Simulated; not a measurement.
# States layer by layer in two layers of Zr₂CF₂ MXene

The density of states of two layers of Zr₂CF₂ MXene, projected onto the atoms of each layer (PBE-D4, 24 × 24 k-points in the plane). Symbols along the top name the layers, the dashed line is the Fermi level. The brightest or darkest 1 % of values share one colour.

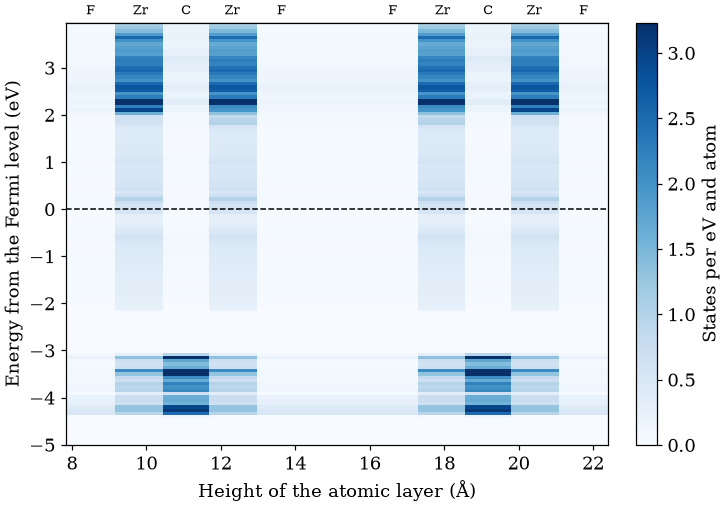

Within 1 eV of the Fermi level the Zr layers at 9.8, 12.3, 17.9 and 20.4 Å have the most states, 0.53 per eV and atom, and the F layers at 8.5, 13.6, 16.6 and 21.7 Å the fewest, 0.04. The sheet is a model: the run doesn't tell whether it can be made.

Unless a measurement is named, the values are calculated.

Run time: 4.5 min on 2 threads of Arm Neoverse N1, shared host (SCF and DOS, PBE-D4, Zr2CF2, 10 atoms, k-mesh 24×24×1, cutoff 600 eV).
